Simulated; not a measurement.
# A hypothetical structure for ZrCuGePb, part 2 of 2

This structure for ZrCuGePb is made up. Its elements were placed in a known structure type with a cell scaled to their sizes. What cell does the guess relax to, and how far off was it?

DFT, PBE, plane-wave PAW, files of the set soft_1, scalar-relativistic, ferromagnetic start, cell and ions relaxed at zero pressure; PAW set soft_1 (the session's first sound run).

So far: The structure; Relaxing cell and atoms. The relaxed cell has a = 4.076, c = 9.392 Å (conventional setting).

## Step 3: Electronic structure of the relaxed cell

With the geometry fixed, one more self-consistent run, with a narrower smearing and the mesh shown in its input, gives the bands, and its pressure, and its forces where symmetry allows any, show how far the geometry depends on these settings.

This step: DFT, PBE, plane-wave PAW, files of the set soft_1, scalar-relativistic, no spin, bands and density of states at the relaxed cell; PAW set soft_1.

Contents of input.yaml:

```yaml
crystal:
  lattice:
    - [4.0757016663, 0.0, 0.0]
    - [0.0, 4.0757016663, 0.0]
    - [0.0, 0.0, 9.3917251837]
  atoms:
    - { symbol: Pb, position: [0.5, 0.0, 0.6897681997] }
    - { symbol: Pb, position: [0.0, 0.5, 0.3102318003] }
    - { symbol: Zr, position: [0.5, 0.0, 0.2246015991] }
    - { symbol: Zr, position: [0.0, 0.5, 0.7753984009] }
    - { symbol: Ge, position: [0.0, 0.0, 0.0] }
    - { symbol: Ge, position: [0.5, 0.5, 0.0] }
    - { symbol: Cu, position: [0.0, 0.0, 0.5] }
    - { symbol: Cu, position: [0.5, 0.5, 0.5] }
kpoints:
  mp_grid: { grid: [8, 8, 4] }
  band_path:
    path:
      - [[0.0, 0.0, 0.0], [0.0, 0.5, 0.0], [0.5, 0.5, 0.0], [0.0, 0.0, 0.0], [0.0, 0.0, 0.5], [0.0, 0.5, 0.5], [0.5, 0.5, 0.5], [0.0, 0.0, 0.5]]
      - [[0.0, 0.5, 0.0], [0.0, 0.5, 0.5]]
      - [[0.5, 0.5, 0.0], [0.5, 0.5, 0.5]]
    npoints: 8
scf:
  occupations: { method: fermi_dirac, width: 0.03 }
  n_extra_bands: 12
hamiltonian:
  xc: pbe
  pseudopotentials: { kind: paw, paw: { folder: soft_1 } }
output:
  forces: true
  stress: true
  write_bands: true
  dos: { projected: true }
  write_density: true
  write_potential: true
  elf: true
  volumetric_format: npy
```

The run is started by

```sh
$ dft run input.yaml --threads 4 --pin off --max-ram 10240MiB --backend cpu --events-out ev --progress --plain --runs-dir out
```

Numbers of over 12 decimals in the logs are rounded to 6 here.

What it wrote:

```text
[...]
Crystal: 8 atoms, lattice volume = 156.009 Å³
Basis set: ecut = 420 eV, 3055 PW (Γ), exchange–correlation on 60×60×128 points (8 copies of the dense FFT grid, shifted against one another)
Bands: 71, of which v1, the nominal top of the filled ones, is band 59 counted from 1 (58 counted from 0)
Symmetry: 16 space group operations
[...]
k-points: 45 of 256
[...]
SCF iter   1: F=—  HF=-54038.427070 eV  |F-HF|=—  |Δ(HF+E_count)|=         —  Δρ=4.05e-1  dr2=3.72e2  ethr=3.10e-3  ⟨swp⟩=6.1  Hψ=11730  notcnv=0
[...]
SCF iter  14: F=-54026.899498 eV  HF=-54026.899498 eV  |F-HF|=7.18e-8  |Δ(HF+E_count)|=   3.69e-8  Δρ=4.65e-6  dr2=6.34e-8  ethr=8.47e-11  ⟨swp⟩=16.5  Hψ=22933  notcnv=0
SCF 1 converged in 14 iterations: F = -54026.899498 eV  dr2 = 6.34e-8
[...]
NSCF: frozen V_eff on 75 k-points
SCF converged after 14 iterations
Free energy (F): -54026.899498 eV
[...]
Internal energy: -54026.886237 eV  (E = F + TS)
E sigma→0 (E₀):  -54026.892868 eV
Entropy (-TS):   -0.013261 eV (-1.658 meV/atom)
Fermi energy:    13.604749 eV
[...]
--- Forces (eV/Å), atoms counted from 1 ---
  atom   1  Pb     0.00000000     0.00000000    -0.01809082
  atom   2  Pb     0.00000000     0.00000000     0.01809082
  atom   3  Zr    -0.00000000     0.00000000    -0.03918654
  atom   4  Zr     0.00000000     0.00000000     0.03918654
  atom   5  Ge     0.00000000     0.00000000     0.00000000
  atom   6  Ge    -0.00000000     0.00000000    -0.00000000
  atom   7  Cu    -0.00000000     0.00000000    -0.00000000
  atom   8  Cu     0.00000000     0.00000000     0.00000000
  max |Σ_I F_I| component: 1.73e-18 eV/Å
--- Stress (GPa, compression-positive) ---
        0.073993      -0.000000      -0.000000
       -0.000000       0.073993      -0.000000
       -0.000000      -0.000000      -0.123157
  P = ⅓ Tr σ = 0.0083 GPa (0.083 kbar)
--- Band table (eV; the first three rows and the last of 45) ---
  k-point 0: bands = [... 55 lower, 13.0320, 13.0320, 13.5149, 14.3000, 14.4440, 14.4440, 15.1579, 15.2343, ... 8 higher]
  k-point 1: bands = [... 55 lower, 12.9485, 12.9485, 13.3368, 14.2698, 14.6895, 14.6895, 15.1549, 15.2374, ... 8 higher]
  k-point 2: bands = [... 55 lower, 12.7673, 12.8768, 12.8768, 14.2356, 15.0638, 15.0638, 15.1520, 15.2404, ... 8 higher]
  k-point 44: bands = [... 55 lower, 11.8577, 12.2187, 12.2187, 12.4022, 12.4022, 15.5152, 15.5152, 15.9012, ... 8 higher]
```

Elapsed: 11 s, on 4 threads of INTEL XEON PLATINUM 8581C at 2.10GHz (Emerald Rapids), shared host; peak memory 1 GiB.

Reading the cycles: dr2 is the Hartree energy of the density residual (eV), the measure of convergence; HF is the Harris–Foulkes estimate of the energy, which meets the free energy F at convergence.

This step gave:

```
free energy             : -54026.8995 eV
energy at zero smearing : -54026.8929 eV
smearing term TS        : 0.01326 eV
Fermi energy            : 13.60 eV
pressure                : 0.008277 GPa
```

bands.tsv at the labelled points (eV, zero at the Fermi level; the bands that come nearest the Fermi level along the path):

```
point  band 56  band 57  band 58  band 59  band 60  band 61  band 62  band 63
    Γ    -0.57    -0.57    -0.09     0.70     0.84     0.84     1.55     1.63
    X    -1.02    -0.88    -0.88    -0.07    -0.07     0.51     0.51     2.11
    M    -1.82    -1.54    -1.54    -1.46    -1.46     2.30     2.30     2.49
    Γ    -0.57    -0.57    -0.09     0.70     0.84     0.84     1.55     1.63
    Z    -0.84    -0.73    -0.73     0.63     1.46     1.46     1.55     1.64
    R    -1.18    -0.26    -0.26     0.17     0.17     1.80     1.80     2.15
    A    -1.75    -1.39    -1.39    -1.20    -1.20     1.91     1.91     2.30
    Z    -0.84    -0.73    -0.73     0.63     1.46     1.46     1.55     1.64
    X    -1.02    -0.88    -0.88    -0.07    -0.07     0.51     0.51     2.11
    R    -1.18    -0.26    -0.26     0.17     0.17     1.80     1.80     2.15
    M    -1.82    -1.54    -1.54    -1.46    -1.46     2.30     2.30     2.49
    A    -1.75    -1.39    -1.39    -1.20    -1.20     1.91     1.91     2.30
```

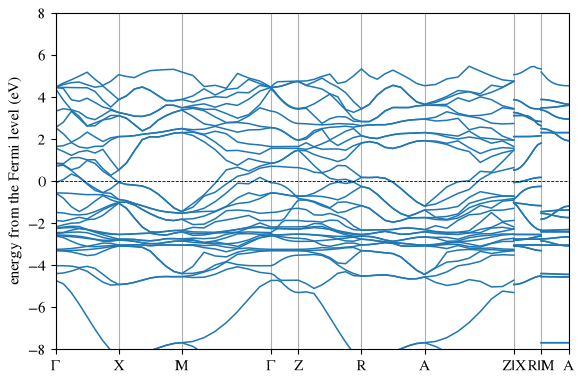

Bands along the path. 38 bands lie wholly below the window drawn.

Counts of states for the cell as run, both spins, by energy window (eV from the Fermi level):

```csv
from,to,total
-8,-7,1.19
-7,-6,0.47
-6,-5,0.28
-5,-4,3.62
-4,-3,8.06
-3,-2,14.58
-2,-1,6.93
-1,0,4.82
0,1,2.30
1,2,4.34
2,3,7.04
3,4,5.06
```

Below -8 eV lie 78.1 more states.

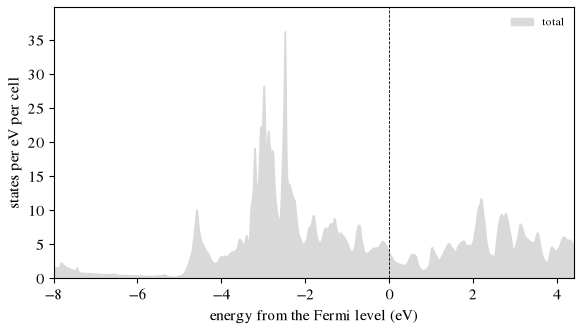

Total density of states, smoothed over about 0.04 eV.

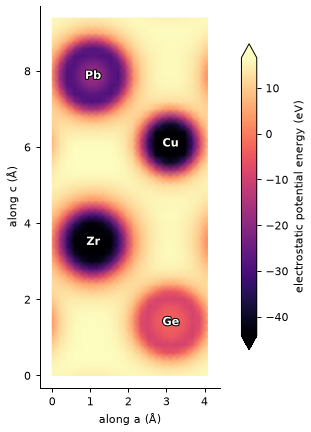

Electrostatic potential energy in the ac plane at fractional y = 0.000, with atoms of Pb and Zr and Ge and Cu within 0.2 Å of it. With pseudopotentials it is smooth inside the atoms' cores, unlike the true potential. The map starts off the cell's origin, so that atoms lie inside it.

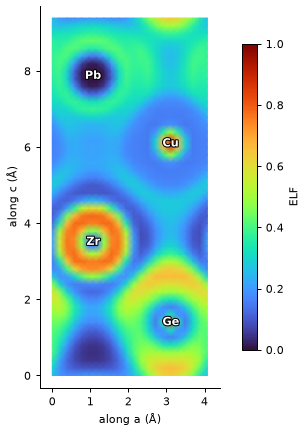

ELF in the ac plane at fractional y = 0.000, with atoms of Pb and Zr and Ge and Cu within 0.2 Å of it. It is the smooth field of the valence electrons, not physical close to the nuclei. The map starts off the cell's origin, so that atoms lie inside it.

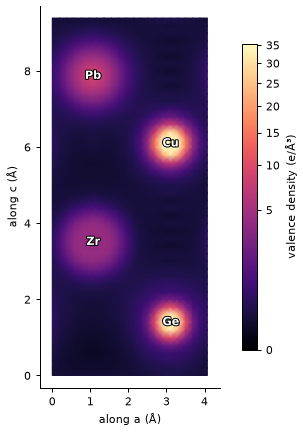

Valence density in the ac plane at fractional y = 0.000, with atoms of Pb and Zr and Ge and Cu within 0.2 Å of it. It is the smooth field of the valence electrons, not physical close to the nuclei. The map starts off the cell's origin, so that atoms lie inside it. The colour scale is stretched toward low values.

## Step 4: Outcome

```json
{"space group, relaxed": "P4/nmm", "conventional cell": "a = 4.076, b = 4.076, c = 9.392 Å; α = 90.0°, β = 90.0°, γ = 90.0°", "volume per atom": "19.50 Å³ (guess 19.37)", "total moment": "0.00 μB in the cell of 8 atoms"}
```

**Reading.** ZrCuGePb relaxes to P4/nmm with a = 4.076, b = 4.076 and c = 9.392 Å. The guessed volume was near the relaxed one. The space group P4/nmm was held in the relaxation, so the end point is a stationary structure within it and may be a saddle against distortions or other arrangements. The moments died out from this one start and weren't seeded again at the relaxed cell. Bands cross the Fermi level, so it is a metal or semimetal at this level. On the 8×8×4 mesh with the narrower smearing (relaxed on 7×7×3) the largest force component is 0.039 eV/Å and the largest stress component is 0.123 GPa, against the relaxation's thresholds of 0.015 eV/Å and 0.05 GPa. The cutoff wasn't tested. Spin-orbit coupling is left out, which can matter for elements this heavy. No dispersion term is used, so weakly bound directions may come out too long. Nothing here tests whether the compound is stable against decomposition.

[Logs are printed without paths, hosts, clocks, repeated set-up lines and the standing remarks that a program may print on its own settings, such as how far it seeks lower states.]

[Hosts, paths, dates, database ids (printed as entryN), source tags and the programs' standing remarks are cut or masked in the printed files.]
